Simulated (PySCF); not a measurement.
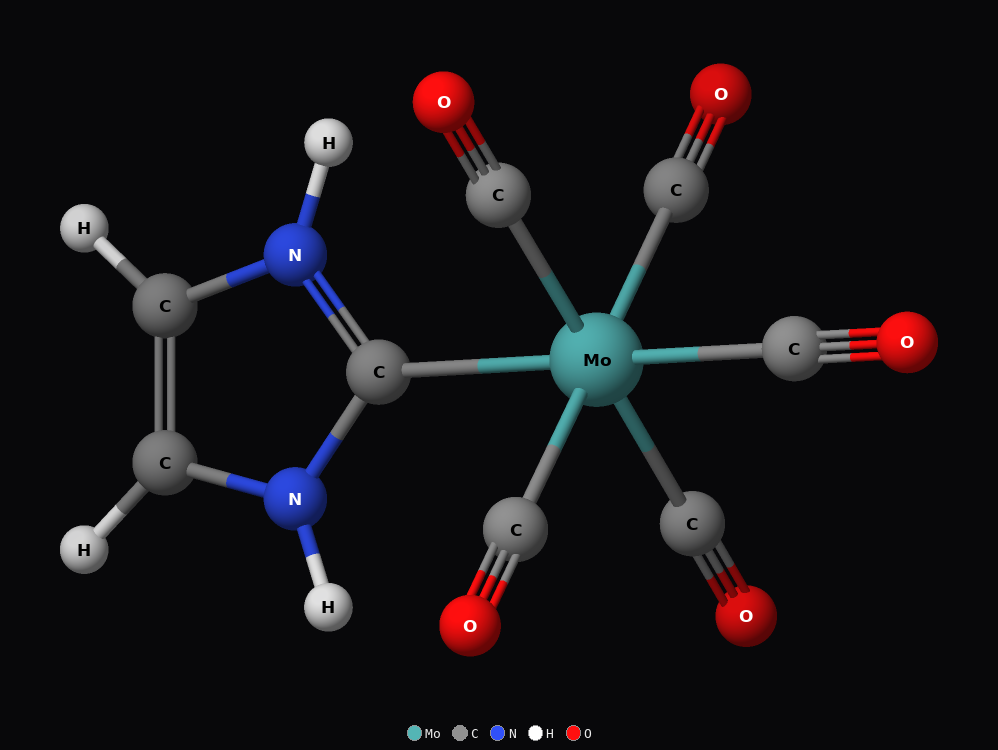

Ball-and-stick drawing of a structure. Multiple sticks mark multiple bonds (one Kekulé form).

Charge 0, singlet. The computed structure is the end point of a PBE0-D3(BJ)/def2-SVP optimisation. No frequency run is at hand to confirm it as a minimum.

Q: Which formula does it have?

A: C₈H₄MoN₂O₅, 20 atoms: 8 carbon, 4 hydrogen, 1 molybdenum, 2 nitrogen and 5 oxygen.

Q: Count the bonded pairs by element.

A: 6 C–Mo, 5 C–O, 4 C–N, 2 N–H, 2 C–H, 1 C–C.

The PBE0-D3(BJ)/def2-SVP geometry optimisation behind this (20 atoms in its input) took 8.9 min of wall time on 2 threads of Intel Xeon Platinum 8259CL, with a peak memory of 2.1 GiB. The host was shared with other jobs.
